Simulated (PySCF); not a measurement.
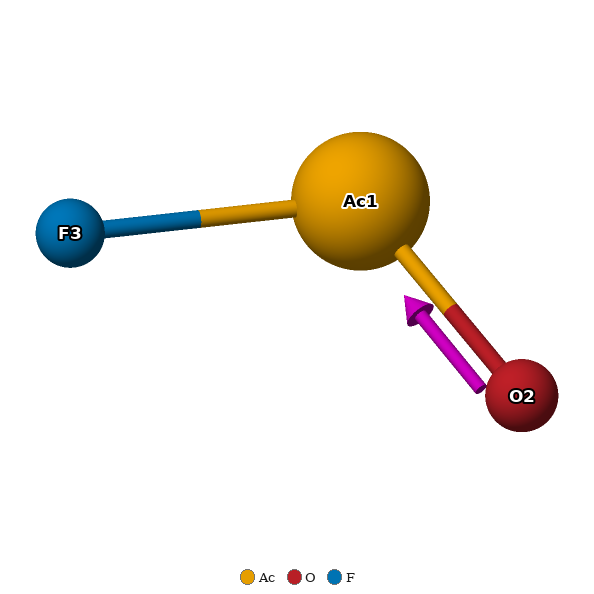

The arrows show one normal mode. Charge 0, singlet. Harmonic vibrations computed with RKS-based PBE0, Ac Stuttgart RSC 1997 with ECP60, O def2-SVP, F def2-SVP; scalar-relativistic core potentials; density fitting (PySCF 2.14.0) at a stationary point of the same level.

**Describe the motion.**

Mostly Ac–O stretching.

**Estimate its harmonic wavenumber.**

763 cm⁻¹, symmetry a' in Cs, infrared intensity 185 km/mol; it is mode 3 of 3 counted from the lowest.

The search tried a few shapes and spins; others may lie lower.

Cost: the PySCF run behind this (3 atoms in its input) took 48 s of wall time on 4 threads (processor not recorded).
